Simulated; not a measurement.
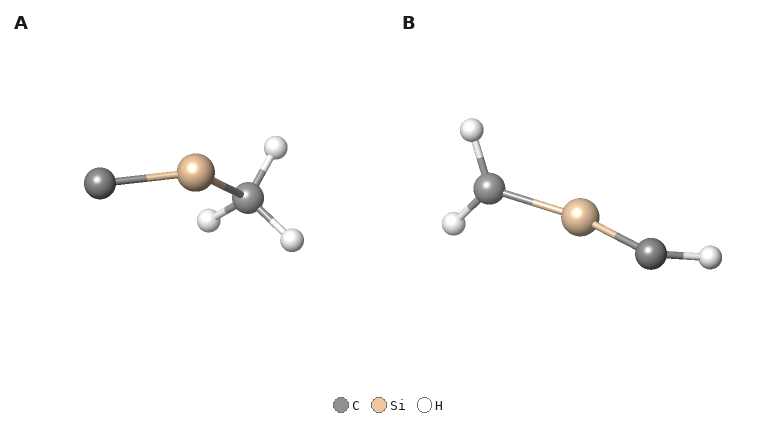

2 stationary structures of one formula. Charge −1, singlet. Geometries: PBE0-D4/def2-TZVPD. Electronic energies: RHF-CCSD(T) (frozen core)/def2-TZVPPD, without zero-point energy. No frequency run is at hand to confirm each as a minimum.

**Rank them by energy, lowest first.**

B is lowest (Cs); A lies 61.3 kJ/mol above it (Cs).

Timing: of two timed runs behind this (CCSD(T)/def2-TZVPPD), the shorter needed 22 s of wall time and the longer 25 s, on 2 threads of Arm Neoverse V2. Shared hosts; development build.
